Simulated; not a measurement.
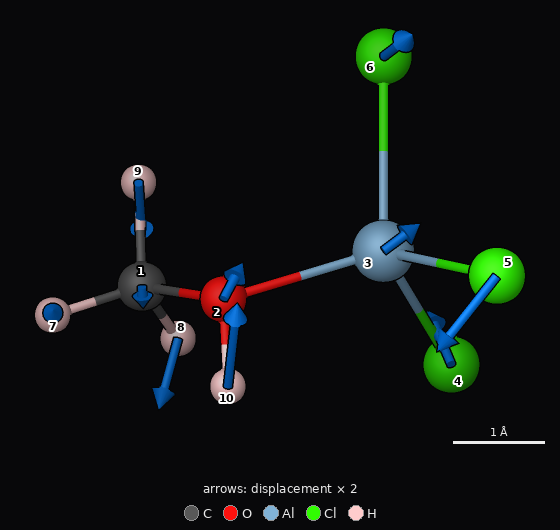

A relaxation of CH₄AlCl₃O (coarse preliminary run). The starting structure is drawn; blue arrows show the displacements, 2 times their true length. The two geometries are superimposed by the best rigid fit.

The picture is a ball-and-stick view, seen at a tilt.

The start comes from a force field.

Method: RKS PBE-D4/def2-SVP. Set-up: force threshold 0.03 eV/Å; at most 200 steps.

Q: What did the optimiser do to the structure, and how much energy did it gain?

A: The largest move after the best rigid fit is that of H10, 0.61 Å. Largest moves by element: H 0.61 Å, Cl 0.54 Å, O 0.28 Å, Al 0.27 Å, C 0.14 Å. Among the contacts that change: Al3–Cl6 2.216 → 2.117 Å, Al3–Cl5 2.220 → 2.137 Å, C1–H9 1.181 → 1.105 Å, O2–Al3 1.885 → 1.951 Å. Among the angles between lasting bonds that change: O2–Al3–Cl5 107.9° → 93.7°, C1–O2–Al3 112.5° → 124.5°, Cl5–Al3–Cl6 109.1° → 119.1°. Among other motions, groups turn about O2–Al3 by about 35°. The energy falls by 0.640 eV in 15 accepted moves (16 points after the start). Largest force component: 2.9 eV/Å at the start, 0.013 eV/Å at the end. The line search rejected the trial step at point 2 of the run, counted from 0. Cost: 31 s on 4 threads of Arm Neoverse V2, on a shared host.
